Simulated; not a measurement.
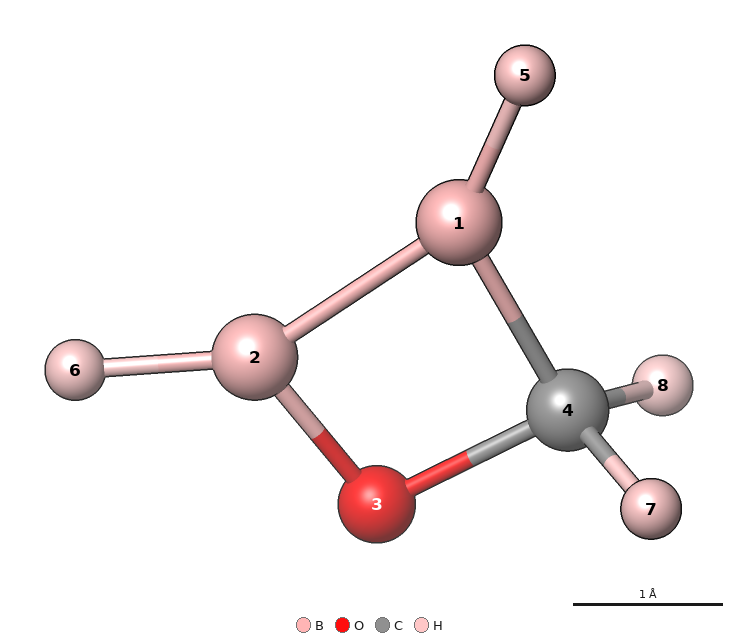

Orthographic view. Distant atoms are faded towards the background colour. Computed geometry: PBE-D4/def2-SVP optimisation. No frequency run is at hand to confirm it as a minimum.

Give the geometry as a Z-matrix, atoms in numerical order, with these reference atoms: 2 to 1; 3 to 2, 1; 4 to 3, 2, 1; 5 to 1, 4, 3; 6 to 2, 3, 4; 7 to 4, 3, 2; 8 to 4, 7, 3.

```
B  
B    1   1.737
O    2   1.378   1    90.7
C    3   1.490   2    96.7   1     0.1
H    1   1.213   4   131.0   3  -179.7
H    2   1.217   3   121.0   4  -179.9
H    4   1.114   3   110.3   2   120.6
H    4   1.114   7   107.4   3  -120.3
```

Timing: the calculation behind this (8 atoms in its input) needed 16 s of wall time on 2 threads of Intel Xeon 6975P-C. The host was shared with other jobs. The program was a development build.
